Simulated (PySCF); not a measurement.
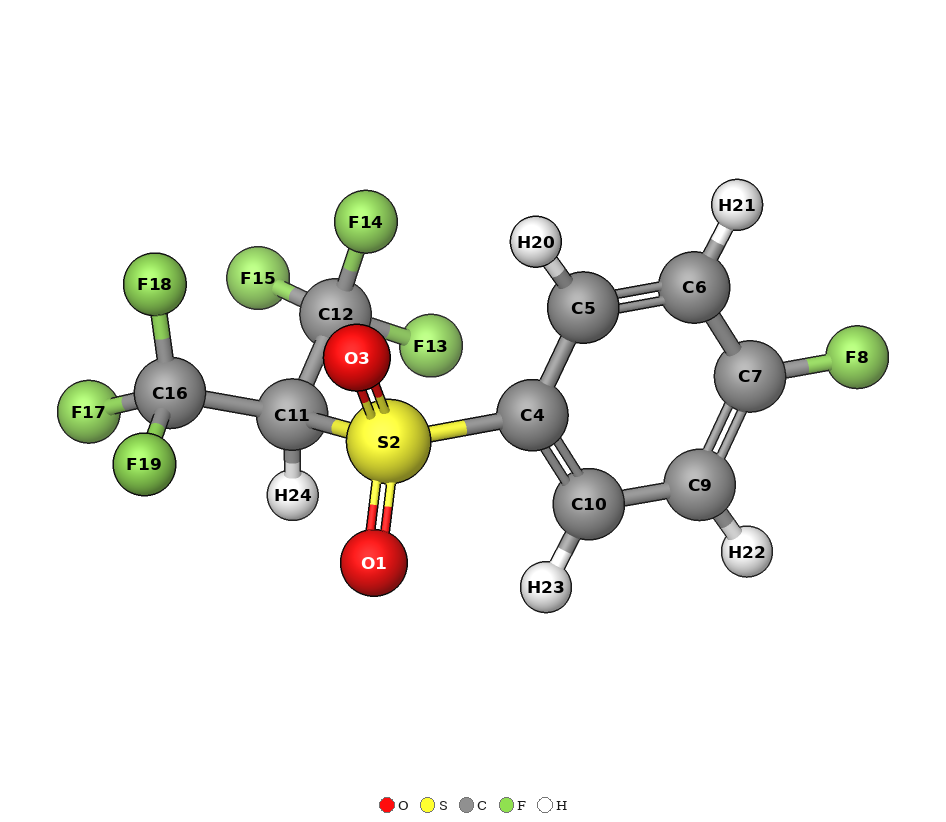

Computed geometry: GFN2-xTB optimisation. No frequency run is at hand to confirm it as a minimum. Method: delta-SCF UKS SCAN, pcX-2 on the ionised atom, pcseg-1 elsewhere, spin-free X2C (atomic blocks) (PySCF 2.14.0).

Give the core-electron binding energies (to vacuum) of O1 1s, C16 1s.

```csv
atom,level,binding energy (eV)
O1,1s,538.1
C16,1s,298.9
```

Timing: the PySCF run behind this (24 atoms in its input) took 54 s (wall time) on one thread of AMD EPYC 9R14, with a peak memory of 0.71 GiB. The host was shared, so the time is rough.
